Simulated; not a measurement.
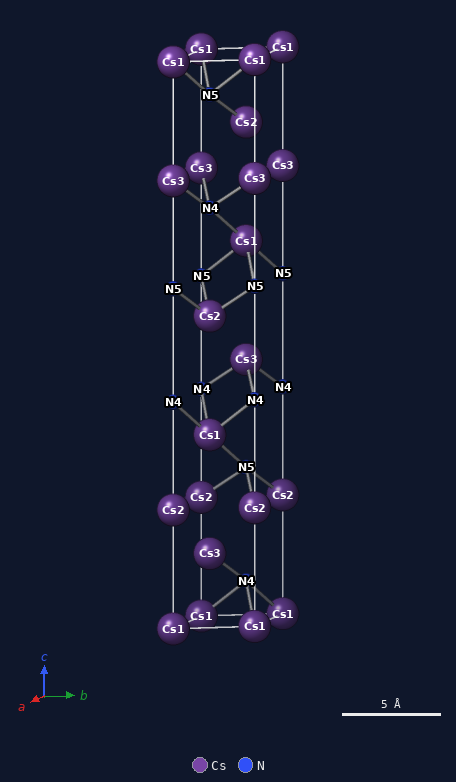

Fig. 1: The structure (ball-and-stick view of the cell 3 times as large as that of the calculation, set on its symmetry axes, seen slightly off an axis; atoms are numbered from 1 in the order of the input).

**Single-point calculation of Cs3N2**

Cs3N2 (R-3m, 5 atoms in the cell), computed with DFT PBE, scalar-relativistic, plane waves, PAW, no spin polarisation.

The structure was made by swapping elements on the sites of another compound; it need not be a known phase. It belongs to a series of runs on one base structure; here: anti-tetradymite type (R-3m, No. 166). Figures and captions count atoms from 1; the log counts them from 0 in places.

**Input**
```yaml
crystal:
  lattice:
    - [2.118217679, 1.2229535471, 9.8190134199]
    - [-2.118217679, 1.2229535471, 9.8190134199]
    - [0.0, -2.4459070943, 9.8190134199]
  atoms:
    - { symbol: Cs, position: [0.0, 0.0, 0.0] }
    - { symbol: Cs, position: [0.2095, 0.2095, 0.2095] }
    - { symbol: Cs, position: [0.7905, 0.7905, 0.7905] }
    - { symbol: "N", position: [0.4, 0.4, 0.4] }
    - { symbol: "N", position: [0.6, 0.6, 0.6] }
basis:
  ecutwfc: 420
kpoints:
  mp_grid: { grid: [6, 6, 6] }
hamiltonian:
  xc: pbe
scf:
  occupations: { method: gaussian, width: 0.1 }
  lower_state_search: "off"
output:
  forces: true
  stress: true
  eigenvalues: true
```

Command:
```bash
dft run input.yaml --threads 1 --pin off --max-ram 2560MiB --backend cpu --events-out ev --progress --plain --runs-dir out
```

**What the program printed**
```
basis.fft_grid_basis auto: the FFT boxes are laid along the combinations [[1, 0, -1], [0, 1, -1], [0, 0, 1]] of the cell's own vectors, 4.236, 4.236 and 10.119 Å long. The dense box has 30×30×72 points. Along the cell's own vectors, as sized, it would have 72×72×72, 5.76 times as many. Of the 12 symmetry operations that the crystal satisfies within crystal.symmetry.tolerance (time reversal apart; of a slab, those that keep its plane) the dense box along the cell's own vectors carries 12, and the one as laid loses 8 of those. basis.fft_grid_basis: typed keeps the cell's own vectors: state it where this run's energies or levels are differenced outside the engine with another run's, or held beside a run that keeps those vectors.
Engine: dft, aarch64-unknown-linux-gnu
Pseudopotentials: kind: paw
Pseudopotential: Cs, paw, valence charge 9, recommended cutoff 420 eV (normal), Cs.paw
Pseudopotential: N, paw, valence charge 5, recommended cutoff 420 eV (normal), N.paw
Functional definition: PBE
  parameter kappa = 0.804
  parameter beta = 0.06672455060314922
  exchange = pbe_x(kappa = kappa, mu = beta*pi^2/3)
  correlation = pbe_c(beta = beta)
Crystal: 5 atoms, lattice volume = 152.616 Å³
Basis set: ecut = 420 eV, 2949 PW (Γ), FFT grids on a1−a3, a2−a3, a3, exchange–correlation on 60×60×144 points (8 copies of the dense FFT grid, shifted against one another)
Bands: 24, of which v1, the nominal top of the filled ones, is band 19 counted from 1 (18 counted from 0)
Symmetry: 12 space group operations
Space group: R-3m (ITA 166), of the structure as read, at distance tolerance 5.3e-5 Å
k-points: 32 of 216
Non-local potential: Cs, projectors of the file, l = 0: 3, l = 1: 2, l = 2: 2, l = 3: 2
Non-local potential: N, projectors of the file, l = 0: 2, l = 1: 2, l = 2: 1
PAW form: soft (Blöchl's): semilocal exchange-correlation on the pseudo side does not see the compensation charge
PAW one-centre angular grid: Cs, 194 points (default); XC on 64 Gauss nodes
PAW one-centre angular grid: N, 110 points (default); XC on 64 Gauss nodes
Initial density: superposition of atomic densities (neutral atoms: chi_scale 0, normalization atom), corrected by the library's trained network
Initial wavefunctions: pseudopotential atomic-orbital guess
Functional: x = pbe(κ = 0.804, μ = 0.2195149727645171), c = pbe(β = 0.06672455060314922)
SCF iter   1: F=—  HF=-17773.662155 eV  |F-HF|=—  |Δ(HF+E_count)|=         —  Δρ=5.91e-3  dr2=5.46e-2  ethr=1.77e-3  ⟨swp⟩=9.7  Hψ=4231  notcnv=0
preconditioner: auto → LDOS  [metal: Δε(μ)=0.004 eV  Ē_g=9.012 eV  σ=0.100 eV  W_gap=0.02  n_scr=30 (ndim 8)  ℏωp=16.7 eV  f_vac=0.010  D(μ)=18.58/eV (n_scr^D=272)  β→1.0]
SCF iter   2: F=—  HF=-17773.663800 eV  |F-HF|=—  |Δ(HF+E_count)|=   1.64e-3  Δρ=6.55e-3  dr2=3.27e-2  ethr=1.48e-4  ⟨swp⟩=2.1  Hψ=1541  notcnv=0
preconditioner: auto → Kerker (q_TF=auto, 2.154 Å⁻¹)  [metal: Δε(μ)=0.007 eV  Ē_g=8.977 eV  σ=0.100 eV  W_gap=0.04  n_scr=30 (ndim 8)  ℏωp=16.7 eV  f_vac=0.008  D(μ)=18.98/eV (n_scr^D=272)  β→0.5]
SCF iter   3: F=—  HF=-17773.658650 eV  |F-HF|=—  |Δ(HF+E_count)|=   5.15e-3  Δρ=8.33e-4  dr2=5.00e-3  ethr=8.85e-5  ⟨swp⟩=2.9  Hψ=1345  notcnv=0
SCF iter   4: F=—  HF=-17773.658532 eV  |F-HF|=—  |Δ(HF+E_count)|=   1.18e-4  Δρ=4.61e-4  dr2=2.83e-3  ethr=1.35e-5  ⟨swp⟩=1.0  Hψ=768  notcnv=0
SCF iter   5: F=—  HF=-17773.658117 eV  |F-HF|=—  |Δ(HF+E_count)|=   4.15e-4  Δρ=2.03e-4  dr2=3.63e-4  ethr=7.65e-6  ⟨swp⟩=2.0  Hψ=947  notcnv=0
SCF iter   6: F=—  HF=-17773.658026 eV  |F-HF|=—  |Δ(HF+E_count)|=   9.04e-5  Δρ=7.67e-5  dr2=2.27e-5  ethr=9.80e-7  ⟨swp⟩=2.1  Hψ=1248  notcnv=0
SCF iter   7: F=—  HF=-17773.658009 eV  |F-HF|=—  |Δ(HF+E_count)|=   1.73e-5  Δρ=2.72e-5  dr2=2.34e-6  ethr=6.15e-8  ⟨swp⟩=2.1  Hψ=1216  notcnv=0
SCF iter   8: F=—  HF=-17773.658011 eV  |F-HF|=—  |Δ(HF+E_count)|=   1.81e-6  Δρ=8.74e-6  dr2=3.51e-7  ethr=6.33e-9  ⟨swp⟩=2.1  Hψ=1251  notcnv=0
SCF iter   9: F=-17773.658011 eV  HF=-17773.658011 eV  |F-HF|=1.55e-8  |Δ(HF+E_count)|=   2.41e-7  Δρ=2.41e-6  dr2=1.90e-8  ethr=2.70e-10  ⟨swp⟩=6.3  Hψ=3491  notcnv=0
SCF 1 converged in 9 iterations: F = -17773.658011 eV  dr2 = 1.90e-8
  greatest PAW one-centre occupation: 0.929 electrons in one spin orbital (limit 2), on the Cs atom at site 2 (counted from 0), in its partial waves of l = 0
SCF converged after 9 iterations
Free energy (F): -17773.658011 eV
Harris-Foulkes:  -17773.658011 eV  (|F-HF|=1.55e-8)
Internal energy: -17773.565420 eV  (E = F + TS)
E sigma→0 (E₀):  -17773.611715 eV
Entropy (-TS):   -0.092591 eV (-18.518 meV/atom)
Fermi energy:    6.090300 eV
--- Per-component energies (eV) ---
  E_band       = -102.564386
  E_kinetic    = 677.488905
  E_local      = -1008.127443  (includes V_loc(G=0)·N_el)
  E_nonlocal   = 184.775047
  E_hartree    = 334.789002
  E_xc         = -640.662650
  E_vxc        = -528.892156  (∫ρ·V_xc dr)
  E_paw        = -15452.235348  (= ΣΔE_a)
  E_vpaw       = -97.386236  (= ΣTr[D̂ρ^β])
  E_aug_tail   = 0.000162  (compensation charges beyond the density's cutoff)
  E_ewald      = -1869.593094
  E_smearing   = -0.092591  (= −TS)
  E_closure    = 0.000000  (closes the sum)
  Σ components = -17773.658011   (vs F -17773.658011, Δ=0.00e0)
--- Forces (eV/Å), atoms counted from 1 ---
  atom   1  Cs    -0.00000000     0.00000000     0.00000000
  atom   2  Cs     0.00000000    -0.00000000     1.98680798
  atom   3  Cs     0.00000000     0.00000000    -1.98680798
  atom   4  N      0.00000000    -0.00000000     0.67386921
  atom   5  N      0.00000000     0.00000000    -0.67386921
  max |Σ_I F_I| component: 1.11e-16 eV/Å
--- Stress (GPa, compression-positive) ---
        1.950684       0.000000       0.000000
        0.000000       1.950684       0.000000
        0.000000       0.000000      -0.582183
  P = ⅓ Tr σ = 1.1064 GPa (11.064 kbar)
--- Band table (eV; the first three rows and the last of 32) ---
  k-point 0: bands = ["-16.3578", "-15.7862", "-14.3624", "-5.5093", "-5.4660", "-3.2934", "-2.7736", "-2.7736", "-2.1961", "-2.1961", "-1.7890", "-0.8921", "-0.7551", "-0.7551", "5.2086", "5.7606", "5.7935", "5.7935", "6.0997", "6.0997", "8.3426", "8.4254", "9.9450", "9.9450"]
  k-point 1: bands = ["-16.2976", "-15.7899", "-14.3337", "-5.5293", "-5.4318", "-3.5538", "-2.9629", "-2.8937", "-2.2010", "-2.1821", "-1.8717", "-0.9684", "-0.9203", "-0.8182", "5.4887", "5.7523", "5.7986", "5.9016", "6.0004", "6.0399", "8.4488", "8.8722", "9.4173", "10.2836"]
  k-point 2: bands = ["-16.1543", "-15.8186", "-14.2751", "-5.5690", "-5.4314", "-3.8827", "-3.2819", "-3.0970", "-2.3206", "-2.2404", "-2.0046", "-1.3061", "-1.0081", "-0.9372", "5.4479", "5.6835", "5.8555", "5.8989", "6.1494", "6.2150", "8.0005", "9.5608", "9.9965", "10.5854"]
  k-point 31: bands = ["-16.3572", "-15.7872", "-14.3617", "-5.6451", "-5.3122", "-3.3199", "-2.7736", "-2.7736", "-2.1961", "-2.1961", "-1.7808", "-0.8928", "-0.7551", "-0.7551", "5.3187", "5.5728", "5.8877", "5.8877", "5.9912", "5.9912", "8.3250", "8.8083", "9.9065", "9.9065"]
```

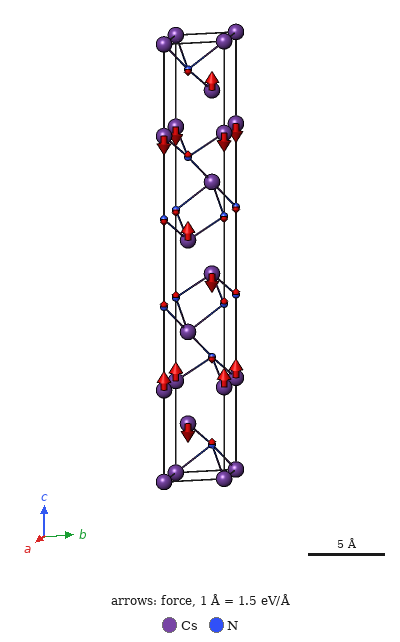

Fig. 2: Forces on the atoms as red arrows (ball-and-stick view of the cell 3 times as large as that of the calculation, set on its symmetry axes, seen slightly off an axis). The largest act on Cs2, Cs3 (1.99 eV/Å); N4, N5 (0.67 eV/Å). Atoms are counted from 1 in the order of the input and aren't labelled in the picture. The geometry is not a stationary point of this energy.

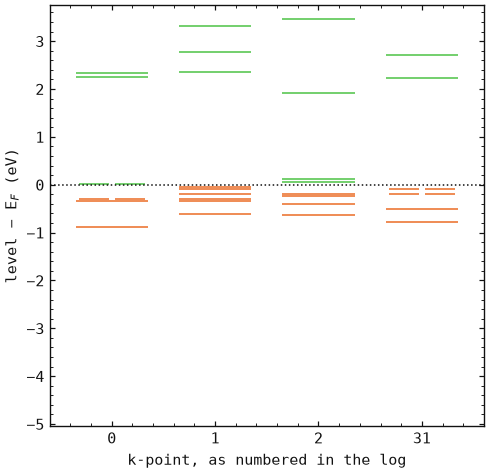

Fig. 3: Kohn–Sham levels near the Fermi level (dotted) at the few k-points that the log prints; levels within 0.02 eV of each other stand side by side. The system is metallic on the full mesh.

**Results in brief**

| quantity | value |
| --- | --- |
| outcome | converged |
| space group (tolerance 0.01 Å) | R-3m (166) |
| electrons treated | 37 |
| free energy | −17773.6580 eV |
| Fermi energy | 6.090 eV |
| gap on the k-point mesh | none (metallic) |
| pressure | 1.11 GPa |
| largest force (length of the vector) | 1.987 eV/Å |
| hardware | 1 thread of Arm Neoverse V2, 112 GiB of memory available, shared host |
| wall time | 8.2 s |
| peak memory | 0.41 GiB |

**Remarks**

The cell holds an odd number of electrons but the run has no spin polarisation, so it comes out as a metal.
